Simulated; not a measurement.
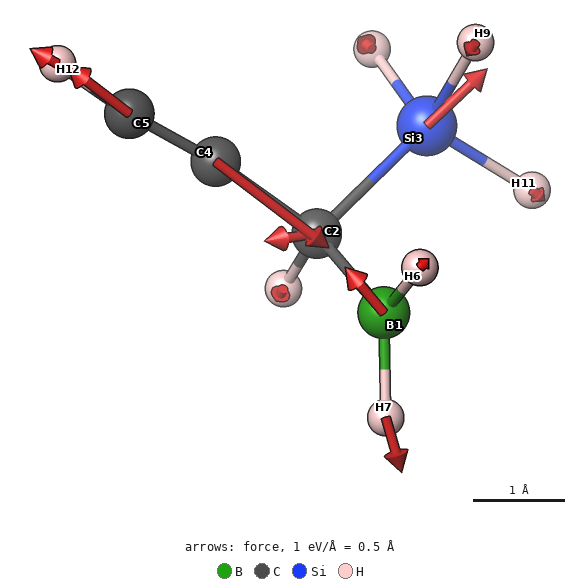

Starting geometry of C$_{3}$H$_{7}$BSi (coarse preliminary run) with the computed forces as red arrows. The picture is a ball-and-stick view, seen at a tilt.

The start comes from a force field.

Computed with RKS PBE-D4/def2-SVP.

Input
```yaml
crystal:
  periodic: [false, false, false]
  atoms:
    - {symbol: B, position_ang: [-1.353000, -0.658400, 0.759900]}
    - {symbol: C, position_ang: [-0.292700, -0.358900, -0.357100]}
    - {symbol: Si, position_ang: [1.370100, -0.689600, 0.350700]}
    - {symbol: C, position_ang: [-0.287200, 1.042900, -0.822400]}
    - {symbol: C, position_ang: [-0.418500, 2.167200, -1.219900]}
    - {symbol: H, position_ang: [-1.407100, 0.030200, 1.748500]}
    - {symbol: H, position_ang: [-2.205000, -1.432700, 0.574600]}
    - {symbol: H, position_ang: [-0.419400, -1.020000, -1.222400]}
    - {symbol: H, position_ang: [1.646400, 0.224700, 1.546000]}
    - {symbol: H, position_ang: [2.429600, -0.457300, -0.640900]}
    - {symbol: H, position_ang: [1.466700, -2.087900, 0.838600]}
    - {symbol: H, position_ang: [-0.453000, 3.184500, -1.521500]}
basis:
  gaussian: {orbitals: def2-SVP}
hamiltonian: {xc: pbe, dispersion: d4}
relax: {f_tol: 0.03, max_steps: 200}
```

Launched with:
```bash
dft run in.yaml --threads 4 --pin off --events-out ev --progress --plain --max-ram 10444MiB
```

**Is this structure relaxed? If not, where do the atoms go?**

It isn't relaxed: the largest force vector, on C4, is 3.31 eV/Å. The final displacements have little in common with the starting forces (cosine between the two patterns 0.04). The energy falls by 33.9 kJ/mol in 11 accepted moves (13 points after the start). Largest force component: 3.1 eV/Å at the start, 0.027 eV/Å at the end. The line search rejected the trial steps at points 7, 10 of the run, counted from 0. The forces were under the threshold at step 11 (counted from 0), but the run went on from there. The atom that moves furthest after the best rigid fit is H7 (0.81 Å). Largest moves by element: H 0.81 Å, C 0.18 Å, Si 0.08 Å, B 0.02 Å. Near-neighbour distances that change, for instance: C2–Si3 1.837 → 1.957 Å, B1–H7 1.166 → 1.218 Å, Si3–H10 1.470 → 1.501 Å, Si3–H9 1.530 → 1.499 Å. Among the angles between lasting bonds that change: B1–C2–Si3 107.6° → 99.1°, B1–C2–C4 114.1° → 120.1°, Si3–C2–H8 107.5° → 101.6°. Among other motions, groups turn about B1–C2 by about 35°.

The run behind this (12 atoms in its input) took 6 s on 4 threads of AMD EPYC 9R45. The host was shared, so the time is rough. The program was a development build.
